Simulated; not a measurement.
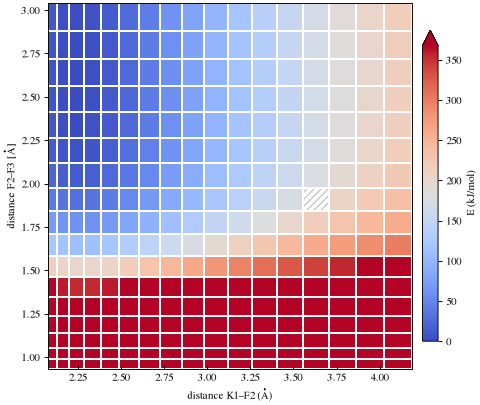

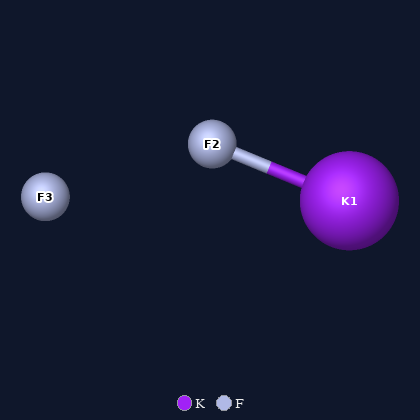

Energy landscape of the system K + F₂, spin multiplicity 2. First axis: distance K1–F2. Second axis: distance F2–F3. Nothing is relaxed (the angle K1–F2–F3 is fixed at 140 degrees). The grid has 17 × 17 points. At 1 point there is no value. Points are written as (first, second). All energies are given in kJ/mol relative to the lowest grid point. Energies and slopes of some neighbouring points disagree (a jump in structure or state, or too coarse a mesh). All numbers below come from UHF/def2-TZVPD.

In the figure: one coloured cell a grid point, one colour for all values above the top of the scale, hatched blanks where no value was computed. The second picture is the structure at the lowest point.

### What does the map say about the system?

The lowest grid point is at (2.238 Å, 2.641 Å). The highest grid point, (2.104 Å, 0.960 Å), lies 1397 kJ/mol above the lowest.

Grid values (kJ/mol):

| distance F2–F3 ↓, distance K1–F2 → | 2.104 | 2.238 | 2.434 | 2.663 | 2.916 | 3.190 | 3.480 | 3.785 | 4.104 |
| --- | --- | --- | --- | --- | --- | --- | --- | --- | --- |
| 2.960 | 9 | 2 | 13 | 42 | 80 | 118 | 155 | 188 | 218 |
| 2.641 | 8 | 0 | 12 | 41 | 78 | 116 | 153 | 186 | 216 |
| 2.336 | 9 | 1 | 13 | 41 | 78 | 117 | 153 | 186 | 215 |
| 2.046 | 23 | 14 | 25 | 53 | 89 | 127 | 162 | 195 | 223 |
| 1.772 | 70 | 61 | 70 | 96 | 131 | 166 | 200 | 231 | 258 |
| 1.519 | 212 | 201 | 208 | 231 | 262 | 295 | 327 | 355 | 380 |
| 1.290 | 544 | 507 | 479 | 464 | 457 | 453 | 451 | 449 | 448 |
| 1.094 | 787 | 750 | 721 | 706 | 700 | 696 | 694 | 692 | 690 |
| 0.960 | 1397 | 1359 | 1330 | 1316 | 1309 | 1306 | 1304 | 1302 | 1301 |

The table holds every second grid line.

The whole map (288 points run) took 39 min on 1 thread of Arm Neoverse V2, on a shared host.
